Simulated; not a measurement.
# Run report: GdIn, single-point calculation

GdIn (Pm-3m, 2 atoms in the cell), computed with DFT, PBE, plane waves, PAW, Ueff = 5 eV on Gd f, spin-polarised.

The structure was built on a prototype by a generator; it need not be a known phase. Figures and captions count atoms from 1; the log counts them from 0 in places.

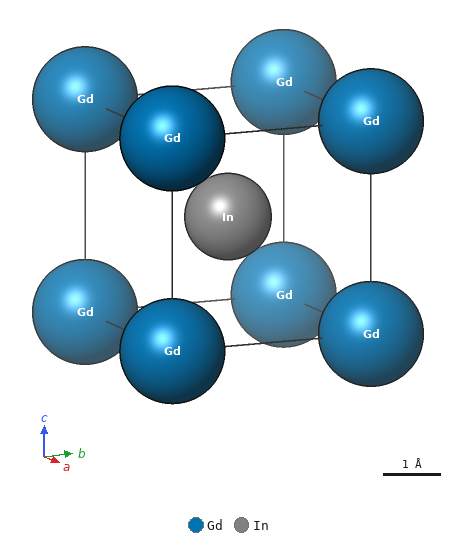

*The structure as given in the input (spheres-only view of the cell of the calculation, seen slightly off an axis).*

**The input**
```yaml
crystal:
  lattice:
    - [3.829998023, 0.0, 0.0]
    - [0.0, 3.829998023, 0.0]
    - [0.0, 0.0, 3.829998023]
  atoms:
    - { symbol: Gd, position: [0.0, 0.0, 0.0], spin: 7.0 }
    - { symbol: In, position: [0.5, 0.5, 0.5] }
basis:
  ecutwfc: "500 eV"
  ecutrho_ratio: 4
kpoints:
  mp_grid: { grid: [8, 8, 8] }
hamiltonian:
  xc: pbe
  hubbard: { sites: [{ species: Gd, l: f, u_eff: 5.0 }] }
scf:
  occupations: { method: cold, width: 0.001 }
output:
  forces: true
  stress: true
  write_density: true
  write_potential: true
  elf: true
  volumetric_format: npy
magnetization:
  spin_polarized: true
```

Run on 4 threads of Intel Xeon (Sapphire Rapids), 16 GiB of memory available, shared host.

Launched with:
```bash
dft run input.yaml --threads 4 --pin off --max-ram 9216MiB --backend cpu --events-out ev --progress --plain --runs-dir out
```

**What the program printed**
```
Gd: projections on atomic orbitals take those of the free atom [Kr 4d10] 4f7 5s2 5p6 5d1 6s2, of charge +0.00 (hamiltonian.pseudopotentials.projection_atoms); the dataset's partial waves leave at most 2.5e-4 of an orbital's norm unspanned inside its sphere
In: projections on atomic orbitals take those of the free atom [Kr] 4d10 5s2 5p1, of charge +0.00 (hamiltonian.pseudopotentials.projection_atoms); the dataset's partial waves leave at most 3.8e-6 of an orbital's norm unspanned inside its sphere
Engine: dft, x86_64-unknown-linux-gnu
Pseudopotentials: kind: paw
Pseudopotential: Gd, paw, valence charge 18, recommended cutoff 420 eV (normal), Gd.paw
Pseudopotential: In, paw, valence charge 13, recommended cutoff 420 eV (normal), In.paw
Functional definition: PBE
  parameter kappa = 0.804
  parameter beta = 0.06672455060314922
  exchange = pbe_x(kappa = kappa, mu = beta*pi^2/3)
  correlation = pbe_c(beta = beta)
Crystal: 2 atoms, lattice volume = 56.182 Å³
Basis set: ecut = 500 eV, 1365 PW (Γ), exchange–correlation on 60×60×60 points (8 copies of the dense FFT grid, shifted against one another)
Bands: 25, of which v1, the nominal top of the filled ones, is band 16 counted from 1 (15 counted from 0)
Symmetry: 48 space group operations
Space group: Pm-3m (ITA 221), of the structure as read, at distance tolerance 3.8e-5 Å
Magnetic group: BNS 221.92 (UNI 1594), of the structure as read, at distance tolerance 3.8e-5 Å
k-points: 35 of 512
Non-local potential: Gd, projectors of the file, l = 0: 3, l = 1: 2, l = 2: 2, l = 3: 3
Non-local potential: In, projectors of the file, l = 0: 2, l = 1: 2, l = 2: 2, l = 3: 2
PAW form: soft (Blöchl's): semilocal exchange-correlation on the pseudo side does not see the compensation charge
PAW one-centre angular grid: Gd, 590 points (default); XC on 64 Gauss nodes
PAW one-centre angular grid: In, 590 points (default); XC on 64 Gauss nodes
Initial density: superposition of atomic densities (chi_scale 0.1, normalization cell, long waves kept (reshape's long-wave potential 0.00 eV rms))
Initial wavefunctions: pseudopotential atomic-orbital guess
Functional: x = pbe(κ = 0.804, μ = 0.2195149727645171), c = pbe(β = 0.06672455060314922)
SCF iter   1: F=—  HF=-14930.842450 eV  |F-HF|=—  |Δ(HF+E_count)|=         —  Δρ=3.20e-2 (↑2.69e-2 ↓3.20e-2)  dr2=1.28e0  dr2_m=2.64e-1  M=7.094 μB ∫|m|=7.162 μB  β_m=0.30  ethr=3.10e-3  ⟨swp⟩=5.0  Hψ=6923  notcnv=0
preconditioner: auto → Resta (q_TF=auto, 2.471 Å⁻¹)  ε∞=4.5  [insulator: Δε(μ)=0.002 eV  Ē_g=14.192 eV  σ=0.001 eV  W_gap=0.82  n_scr=18 (ndim 8)  ℏωp=26.7 eV  f_vac=0.000  D(μ)=-0.18/eV (n_scr^D=0)  ε∞_Penn≈4.5]
spin=Collinear: Resta preconditioning applied to the charge; magnetization (m = ρ↑ − ρ↓) channel mixes plain (no charge-response kernel on spin).
SCF iter   2: F=—  HF=-14930.646332 eV  |F-HF|=—  |Δ(HF+E_count)|=   1.96e-1  Δρ=2.77e-2 (↑1.71e-2 ↓2.77e-2)  dr2=4.68e-1  dr2_m=1.85e-1  M=7.141 μB ∫|m|=7.209 μB  β_m=0.65  ethr=3.10e-3  ⟨swp⟩=2.2  Hψ=2904  notcnv=0
SCF iter   3: F=—  HF=-14930.918769 eV  |F-HF|=—  |Δ(HF+E_count)|=   2.72e-1  Δρ=7.27e-3 (↑7.27e-3 ↓7.12e-3)  dr2=1.51e-2  dr2_m=2.22e-2  M=7.266 μB ∫|m|=7.357 μB  β_m=0.73  ethr=1.51e-3  ⟨swp⟩=2.6  Hψ=3908  notcnv=0
SCF iter   4: F=—  HF=-14930.910503 eV  |F-HF|=—  |Δ(HF+E_count)|=   8.27e-3  Δρ=4.07e-3 (↑4.07e-3 ↓1.67e-3)  dr2=4.66e-3  dr2_m=3.65e-3  M=7.316 μB ∫|m|=7.420 μB  β_m=0.62  ethr=4.88e-5  ⟨swp⟩=3.5  Hψ=4627  notcnv=0
SCF iter   5: F=—  HF=-14930.905705 eV  |F-HF|=—  |Δ(HF+E_count)|=   4.80e-3  Δρ=8.44e-4 (↑8.44e-4 ↓5.85e-4)  dr2=3.44e-4  dr2_m=1.86e-4  M=7.316 μB ∫|m|=7.422 μB  β_m=0.81  ethr=1.50e-5  ⟨swp⟩=3.0  Hψ=4106  notcnv=0
SCF iter   6: F=—  HF=-14930.906324 eV  |F-HF|=—  |Δ(HF+E_count)|=   6.19e-4  Δρ=1.71e-4 (↑1.71e-4 ↓1.37e-4)  dr2=4.04e-5  dr2_m=5.63e-6  M=7.316 μB ∫|m|=7.428 μB  β_m=0.91  ethr=1.11e-6  ⟨swp⟩=2.7  Hψ=4213  notcnv=0
Initial density: handed on by an earlier stage of this run
iter 1 solved again at ethr=1.33e-7 eV; its pass at ethr=3.23e-6 eV (dr2=4.13e-5 eV) is discarded
SCF iter   1: F=—  HF=-14930.906326 eV  |F-HF|=—  |Δ(HF+E_count)|=         —  Δρ=1.71e-4 (↑1.71e-4 ↓1.27e-4)  dr2=3.88e-5  dr2_m=5.26e-6  M=7.316 μB ∫|m|=7.428 μB  ethr=1.33e-7  ⟨swp⟩=2.6  Hψ=13297  notcnv=0
iteration 1: the SCF starts in the orbital order of the open f shells that the search before it chose, by its bands or by converging an SCF in each of two, with that order's moments; no other order was found more than 0.2 meV higher (one found slightly lower counts as degenerate)
preconditioner: auto → Resta (q_TF=auto, 2.471 Å⁻¹)  ε∞=4.2  [insulator: Δε(μ)=0.015 eV  Ē_g=15.013 eV  σ=0.001 eV  W_gap=0.85  n_scr=18 (ndim 8)  ℏωp=26.7 eV  f_vac=0.000  D(μ)=18.22/eV (n_scr^D=436)  ε∞_Penn≈4.2]
spin=Collinear: Resta preconditioning applied to the charge; magnetization (m = ρ↑ − ρ↓) channel mixes plain (no charge-response kernel on spin).
SCF iter   2: F=—  HF=-14930.906363 eV  |F-HF|=—  |Δ(HF+E_count)|=   3.67e-5  Δρ=2.01e-4 (↑2.01e-4 ↓1.00e-4)  dr2=4.25e-5  dr2_m=1.87e-6  M=7.316 μB ∫|m|=7.430 μB  β_m=0.30  ethr=1.25e-7  ⟨swp⟩=3.0  Hψ=4161  notcnv=0
SCF iter   3: F=—  HF=-14930.906337 eV  |F-HF|=—  |Δ(HF+E_count)|=   2.53e-5  S|Δr|=    0.00e0  Δρ=8.49e-5 (↑8.49e-5 ↓5.25e-5)  dr2=9.42e-6  dr2_m=3.50e-7  M=7.316 μB ∫|m|=7.430 μB  β_m=0.38  ethr=1.25e-7  ⟨swp⟩=2.5  Hψ=3736  notcnv=0
SCF iter   4: F=—  HF=-14930.906334 eV  |F-HF|=—  |Δ(HF+E_count)|=   3.86e-6  S|Δr|=    0.00e0  Δρ=2.08e-5 (↑1.95e-5 ↓2.08e-5)  dr2=7.99e-7  dr2_m=7.56e-8  M=7.316 μB ∫|m|=7.430 μB  β_m=0.61  ethr=3.04e-8  ⟨swp⟩=2.6  Hψ=3653  notcnv=0
SCF iter   5: F=-14930.906334 eV  HF=-14930.906334 eV  |F-HF|=3.65e-8  |Δ(HF+E_count)|=   5.80e-8  S|Δr|=    0.00e0  Δρ=5.99e-6 (↑4.60e-6 ↓5.99e-6)  dr2=2.29e-8  dr2_m=9.49e-9  M=7.316 μB ∫|m|=7.431 μB  ethr=3.23e-10  ⟨swp⟩=6.8  Hψ=10014  notcnv=0
SCF 1 converged in 5 iterations: F = -14930.906334 eV  dr2 = 2.29e-8
  greatest PAW one-centre occupation: 0.999 electrons in one spin orbital (limit 2), on the Gd atom at site 0 (counted from 0), in its partial waves of l = 0
this state was not tested for a lower state beside it, because cold or Methfessel-Paxton smearing, or corrected tetrahedra, fill the levels in a way that the test cannot read (fill_not_monotonic; see scf.lower_state_search)
SCF converged after 11 iterations (6 of them in the search for the orbital order of the open f shells)
Magnetization: 7.3164 μB (19.1582 up, 11.8418 down)
Absolute magnetization: 7.4304 μB (∫|ρ↑−ρ↓|, with the PAW one-centre terms)
Spin contamination: 0.0184 ħ² per cell (⟨S²⟩ above its minimum at these occupations)
Per-site moments (μB) at R_I (Å): [(7.210863067310181, 1.368211178549398), (-0.0445101119086967, 1.368211178549398)]
Free energy (F): -14930.906334 eV
Harris-Foulkes:  -14930.906334 eV  (|F-HF|=3.65e-8)
Internal energy: -14930.906326 eV  (E = F + TS)
E sigma→0 (E₀):  -14930.906331 eV
Entropy (-TS):   -0.000007 eV (-0.004 meV/atom)
Fermi energy:    12.253484 eV
--- Per-component energies (eV) ---
  E_band       = -58.707465
  E_kinetic    = 646.898380
  E_local      = -3102.677810  (includes V_loc(G=0)·N_el)
  E_nonlocal   = 650.405465
  E_hartree    = 1259.942212
  E_xc         = -450.158651
  E_vxc        = -354.183693  (∫ρ·V_xc dr)
  E_hubbard    = 0.055079  (on-site DFT+U / exact-exchange correction)
  E_vhub       = -17.428316  (the Hubbard potential's part of the band-sum identity)
  E_paw        = -10600.340541  (= ΣΔE_a)
  E_vpaw       = -401.599847  (= ΣTr[D̂ρ^β])
  E_aug_tail   = 0.000008  (compensation charges beyond the density's cutoff)
  E_ewald      = -3335.030468
  E_smearing   = -0.000007  (= −TS)
  E_closure    = 0.000000  (closes the sum)
  Σ components = -14930.906334   (vs F -14930.906334, Δ=0.00e0)
--- Forces (eV/Å), atoms counted from 1 ---
  atom   1  Gd     0.00000000    -0.00000000    -0.00000000
  atom   2  In     0.00000000    -0.00000000     0.00000000
  max |Σ_I F_I| component: 5.56e-29 eV/Å
--- Stress (GPa, compression-positive) ---
       -0.760552      -0.000000       0.000000
        0.000000      -0.760552       0.000000
        0.000000       0.000000      -0.760552
  P = ⅓ Tr σ = -0.7606 GPa (-7.606 kbar)
--- Band table (eV; the first three rows and the last of 70) ---
  k-point 0 ↑: bands = ["-33.6566", "-10.9153", "-10.9153", "-10.9153", "-2.1264", "-2.1264", "-2.0579", "-2.0579", "-2.0579", "4.1299", "4.1299", "4.1299", "4.1450", "4.1450", "4.1450", "4.1573", "4.3577", "11.4437", "11.4437", "15.2531", "15.2531", "15.2531", "15.3395", "15.3395", "15.3395"]
  k-point 1 ↑: bands = ["-33.6553", "-10.9485", "-10.9130", "-10.9130", "-2.1249", "-2.1098", "-2.0604", "-2.0604", "-2.0573", "4.1283", "4.1325", "4.1325", "4.1347", "4.1482", "4.1482", "4.1573", "4.5605", "11.3063", "11.4972", "14.2010", "14.2010", "14.6008", "15.3486", "16.5309", "16.5309"]
  k-point 2 ↑: bands = ["-33.6520", "-11.0275", "-10.9074", "-10.9074", "-2.1212", "-2.0695", "-2.0666", "-2.0666", "-2.0558", "4.1151", "4.1244", "4.1373", "4.1373", "4.1572", "4.1577", "4.1577", "5.1395", "10.4358", "11.6346", "13.3326", "13.3326", "14.5492", "15.3709", "17.8563", "17.8563"]
  k-point 34 ↓: bands = ["-30.4633", "-8.7724", "-8.7724", "-8.7724", "-2.0946", "-2.0946", "-2.0946", "-1.9624", "-1.9624", "9.4454", "9.9085", "9.9085", "9.9085", "14.4065", "14.4065", "14.4065", "14.4804", "14.4804", "14.4804", "14.6010", "16.7677", "16.7677", "16.7677", "18.0869", "18.0869"]
Occupation matrices written to [file]
```

**File rho_z.tsv**
```
# z_ang	rho[e/angstrom^3]	rho_spin[e/angstrom^3]
# format = dft-planar-average/11
# lattice	3.829998023	0.000000000	0.000000000
# lattice	0.000000000	3.829998023	0.000000000
# lattice	0.000000000	0.000000000	3.829998023
# sites	2
# site	64	0.000000000	0.000000000	0.000000000
# site	49	1.914999011	1.914999011	1.914999011
0.000000	1.086032e0	6.422415e-1
0.127667	1.039974e0	5.893111e-1
0.255333	9.120128e-1	4.539986e-1
0.383000	7.326442e-1	2.918519e-1
0.510666	5.456433e-1	1.564989e-1
0.638333	3.899686e-1	7.205564e-2
0.766000	2.842729e-1	3.145775e-2
0.893666	2.275768e-1	1.516786e-2
1.021333	2.120679e-1	8.416195e-3
1.148999	2.347279e-1	4.974515e-3
1.276666	2.984143e-1	3.049169e-3
1.404333	4.041164e-1	1.964492e-3
1.531999	5.421506e-1	1.338025e-3
1.659666	6.872759e-1	9.889201e-4
1.787332	8.007729e-1	8.256292e-4
1.914999	8.441343e-1	7.812279e-4
2.042666	8.007729e-1	8.256292e-4
2.170332	6.872759e-1	9.889201e-4
2.297999	5.421506e-1	1.338025e-3
2.425665	4.041164e-1	1.964492e-3
2.553332	2.984143e-1	3.049169e-3
2.680999	2.347279e-1	4.974515e-3
2.808665	2.120679e-1	8.416195e-3
2.936332	2.275768e-1	1.516786e-2
3.063998	2.842729e-1	3.145775e-2
3.191665	3.899686e-1	7.205564e-2
3.319332	5.456433e-1	1.564989e-1
3.446998	7.326442e-1	2.918519e-1
3.574665	9.120128e-1	4.539986e-1
3.702331	1.039974e0	5.893111e-1
```

**File v_z.tsv**
```
# z_ang	v_es[eV]	v_tot_up[eV]	v_tot_dn[eV]
# format = dft-planar-average/11
# xc	pbe
# density_cutoff_ev	2000
# datasets	Gd=:simpson_from_first_knot:soft	In=:simpson_from_first_knot:soft
# lattice	3.829998023	0.000000000	0.000000000
# lattice	0.000000000	3.829998023	0.000000000
# lattice	0.000000000	0.000000000	3.829998023
# sites	2
# site	64	0.000000000	0.000000000	0.000000000
# site	49	1.914999011	1.914999011	1.914999011
0.000000	2.598194e0	-9.041396e0	-8.427524e0
0.127667	2.785931e0	-8.780299e0	-8.184632e0
0.255333	3.324525e0	-8.022614e0	-7.476812e0
0.383000	4.155736e0	-6.838591e0	-6.364008e0
0.510666	5.212597e0	-5.333935e0	-4.938728e0
0.638333	6.415845e0	-3.646929e0	-3.330867e0
0.766000	7.631115e0	-1.995687e0	-1.756393e0
0.893666	8.607399e0	-7.103675e-1	-5.444375e-1
1.021333	8.997228e0	-2.041771e-1	-9.975961e-2
1.148999	8.710151e0	-6.302891e-1	-5.644739e-1
1.276666	8.010703e0	-1.706196e0	-1.655217e0
1.404333	7.203693e0	-3.023540e0	-2.963878e0
1.531999	6.474068e0	-4.253124e0	-4.181422e0
1.659666	5.927248e0	-5.173401e0	-5.110170e0
1.787332	5.604291e0	-5.717091e0	-5.669944e0
1.914999	5.499542e0	-5.895910e0	-5.854842e0
2.042666	5.604291e0	-5.717091e0	-5.669944e0
2.170332	5.927248e0	-5.173401e0	-5.110170e0
2.297999	6.474068e0	-4.253124e0	-4.181422e0
2.425665	7.203693e0	-3.023540e0	-2.963878e0
2.553332	8.010703e0	-1.706196e0	-1.655217e0
2.680999	8.710151e0	-6.302891e-1	-5.644739e-1
2.808665	8.997228e0	-2.041771e-1	-9.975961e-2
2.936332	8.607399e0	-7.103675e-1	-5.444375e-1
3.063998	7.631115e0	-1.995687e0	-1.756393e0
3.191665	6.415845e0	-3.646929e0	-3.330867e0
3.319332	5.212597e0	-5.333935e0	-4.938728e0
3.446998	4.155736e0	-6.838591e0	-6.364008e0
3.574665	3.324525e0	-8.022614e0	-7.476812e0
3.702331	2.785931e0	-8.780299e0	-8.184632e0
```

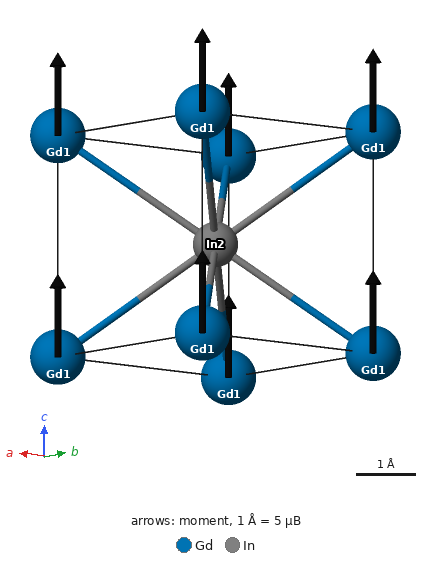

*Magnetic moments of the sites as black arrows (ball-and-stick view of the cell of the calculation, seen at an oblique angle; atoms are numbered from 1 in the order of the input); small moments hardly show. The run is collinear, so the axis drawn is arbitrary.*

Site moments: Gd1 (7.21 μB). They are counted near the atoms and needn't add up to the moment of the cell.

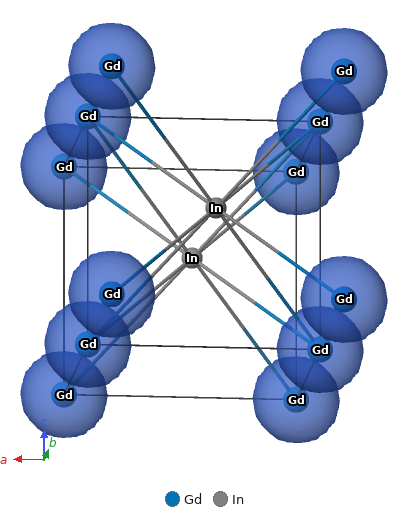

*Isosurfaces of the spin density (up minus down) at +1 (blue) and −1 e/Å³ (red), seen at an oblique angle. Sticks mark near contacts. The outline is the cell set on symmetry axes.*

The cell of the calculation (2 atoms) carries 7.3 μB net. Only one sign reaches the isovalue. The fields are those of the smooth PAW valence density.

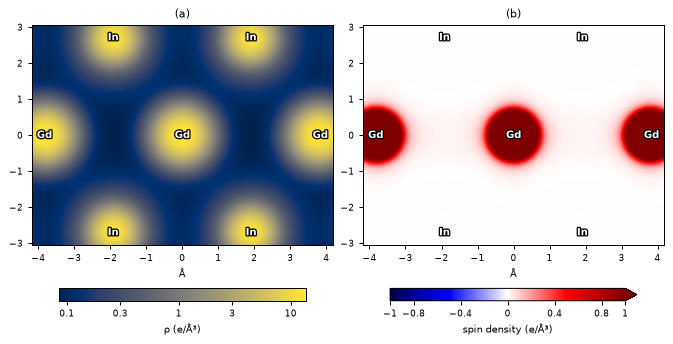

*(a) valence charge density (pseudo); (b) spin density on the (011) plane of the conventional cell.*

The plane passes through Gd and In nuclei. Gd–In (3.32 Å): ρ is about 0.13 e/Å³ halfway. Away from the nuclei the density in this plane falls to 0.08 e/Å³ at its lowest. The cell of the calculation (2 atoms) carries 7.3 μB net.

**Results in brief**

| quantity | value |
| --- | --- |
| outcome | converged |
| space group (tolerance 0.01 Å) | Pm-3m (221) |
| electrons treated | 31 |
| free energy | −14930.9063 eV |
| Fermi energy | 12.253 eV |
| net moment of the cell | 7.32 μB |
| integrated absolute moment | 7.43 μB |
| pressure | −0.76 GPa |
| largest force (length of the vector) | under 0.001 eV/Å |
| wall time | 4.2 s (CPU time 13 s) |
| peak memory | 0.56 GiB |

Settings chosen away from the usual ones: scf.occupations.method = "cold", scf.occupations.width = 0.001, basis.ecutwfc = "500 eV". The program warns: the state was not tested for a lower one. DFT+U on an f shell has many self-consistent states, and spin–orbit coupling is left out here.
